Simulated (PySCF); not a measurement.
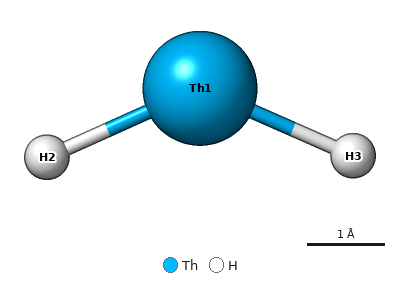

ThH2 (charge +2), before the relaxation. A ball-and-stick model, seen face on.

All numbers below come from RKS PBE0, Th Stuttgart RSC 1997 with ECP60, H def2-SVP; non-relativistic Hamiltonian with scalar-relativistic core potentials; density fitting (PySCF).

The input:
```
mol = gto.M(atom='''
Th     0.00000     0.00000    -0.00776
H      2.01360    -0.00000     0.89334
H     -2.01360     0.00000     0.89334''',
    basis={'Th': 'Stuttgart RSC 1997', 'H': 'def2-SVP'},
    ecp={'Th': 'Stuttgart RSC 1997'},
    charge=2, spin=0)
mf = dft.RKS(mol, xc='PBE0')
mf.grids.atom_grid = (50, 194)  # f atoms: at least (60, 302), unpruned
mf = mf.density_fit()  # Th AutoAux, H def2-universal-JKFIT
mf.conv_tol = 1e-08; mf.max_cycle = 55
mf.kernel(dm0)
# quasi-Newton relaxation in Cartesian coordinates to a largest gradient under 0.00045 Eh/bohr, steps kept in the point group
```

Command:
```bash
OMP_NUM_THREADS=2 python run.py
```

Predict the outcome.

Answer. The largest moves after the best rigid fit, 0.46 Å, are those of H2 and H3. By element the largest moves are H 0.46 Å, Th 0.16 Å. Some distances before and after: Th1–H2 2.206 → 1.930 Å. Among the angles between lasting bonds that change: H2–Th1–H3 131.8° → 107.9°. The energy falls by 78.0 kJ/mol in 5 geometry steps. Largest force component: 2 eV/Å at the start, 0.0027 eV/Å at the end.

Final geometry:

```xyz
3

Th    0.0000    0.0000   -0.1639
H     1.5604    0.0000    0.9714
H    -1.5604    0.0000    0.9714
```

The end point in the same view:

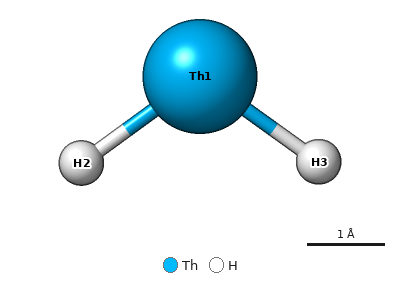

Timing: the PySCF run behind this (3 atoms in its input) took 17 s (wall time) on 2 threads of Arm Neoverse V1. The host was shared with other jobs.
